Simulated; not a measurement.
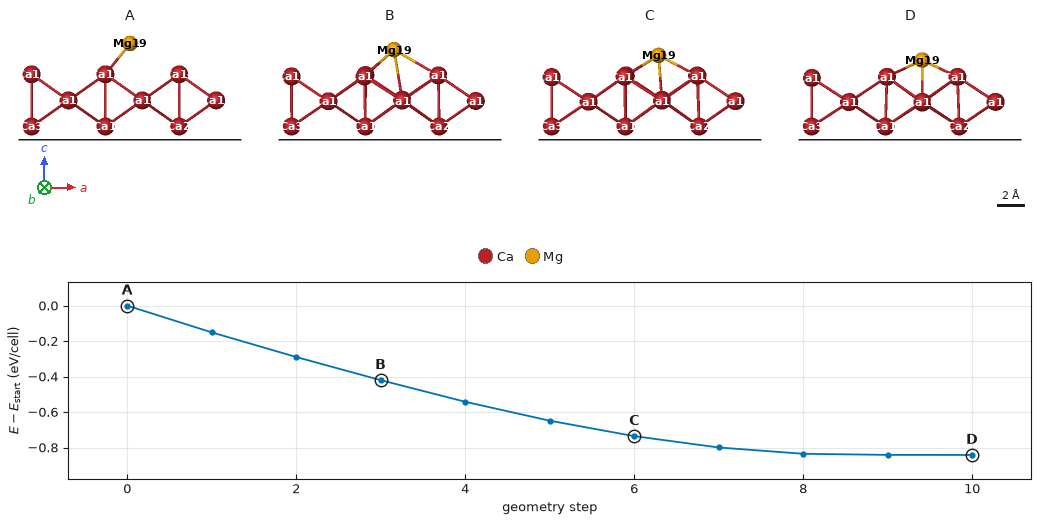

Frames of a constrained relaxation of a slab of composition Ca$_{18}$Mg, marked on the history of the run. The picture is a ball-and-stick view of the cell of the calculation, outlined in the plane, without the vacuum (origin shifted), seen along the b axis.

It is Mg on Ca(110), set down by a guess. The run prepares an end point of a later path (adatom hop) calculation, from a guessed geometry. 6 atoms are held fixed.

These are results of DFT PBE, scalar-relativistic, plane waves, PAW, not measurements.

Input
```yaml
crystal:
  lattice:
    - [16.74, 0.0, 0.0]
    - [0.0, 7.891312, 0.0]
    - [0.0, 0.0, 16.945656]
  atoms:
    - { symbol: Ca, position: [0.0, 0.0, 0.05901217] }
    - { symbol: Ca, position: [0.33333333, 0.0, 0.05901217] }
    - { symbol: Ca, position: [0.66666667, 0.0, 0.05901217] }
    - { symbol: Ca, position: [0.0, 0.49999998, 0.05901217] }
    - { symbol: Ca, position: [0.33333333, 0.49999998, 0.05901217] }
    - { symbol: Ca, position: [0.66666667, 0.49999998, 0.05901217] }
    - { symbol: Ca, position: [0.16666667, 0.24999999, 0.17543304] }
    - { symbol: Ca, position: [0.5, 0.24999999, 0.17543304] }
    - { symbol: Ca, position: [0.83333333, 0.24999999, 0.17543304] }
    - { symbol: Ca, position: [0.16666667, 0.74999997, 0.17543304] }
    - { symbol: Ca, position: [0.5, 0.74999997, 0.17543304] }
    - { symbol: Ca, position: [0.83333333, 0.74999997, 0.17543304] }
    - { symbol: Ca, position: [0.0, 0.0, 0.2918539] }
    - { symbol: Ca, position: [0.33333333, 0.0, 0.2918539] }
    - { symbol: Ca, position: [0.66666667, 0.0, 0.2918539] }
    - { symbol: Ca, position: [0.0, 0.49999998, 0.2918539] }
    - { symbol: Ca, position: [0.33333333, 0.49999998, 0.2918539] }
    - { symbol: Ca, position: [0.66666667, 0.49999998, 0.2918539] }
    - { symbol: Mg, position: [0.11111111, 0.16666666, 0.42935227] }
basis:
  ecutwfc: 420.0
kpoints:
  mp_grid: { grid: [1, 2, 1] }
hamiltonian:
  xc: pbe
scf:
  occupations: { method: gaussian, width: 0.1 }
  lower_state_search: "off"
relax:
  f_tol: 0.03
  max_steps: 60
  adjacent_minimum: "off"
  constraints: [{ sites: [0, 1, 2, 3, 4, 5] }]
```

Run as
```bash
dft run input.yaml --threads 4 --pin off --max-ram 10240MiB --backend cpu --events-out ev --progress --plain --runs-dir out
```

Describe the path.

The largest move is that of Mg19, 1.69 Å at 42° to the normal (−c side). By element the largest moves are Mg 1.69 Å, Ca 0.27 Å. The cell stays as it was. Near-neighbour distances that change, for instance: Ca17–Mg19 5.117 → 3.526 Å, Ca7–Mg19 4.451 → 3.218 Å, Ca14–Mg19 4.582 → 3.528 Å, Ca16–Mg19 3.976 → 3.525 Å. New bonds form, among them: Ca14–Mg19 (4.58 → 3.53 Å), Ca17–Mg19 (5.12 → 3.53 Å). Over 10 geometry steps the energy falls by 0.842 eV per cell of the calculation. Largest force component: 0.3 eV/Å at the start, 0.007 eV/Å at the end. The run took 36 s on 4 threads of AMD EPYC 9R45 96-Core Processor (Zen 5), on a shared host, peak memory 2.7 GiB. From step 0 to 3: Mg19 moves most (0.59 Å), energy −0.420 eV per cell of the calculation. From step 3 to 6: Mg19 moves most (0.58 Å), energy −0.316 eV per cell of the calculation. From step 6 to 10: Mg19 moves most (0.53 Å), energy −0.106 eV per cell of the calculation.

Limits of the set-up: the k-point mesh is coarse for a cell with partly filled bands; the periodic images lie only 7.9 Å apart, so the values are limited by the cell's size.
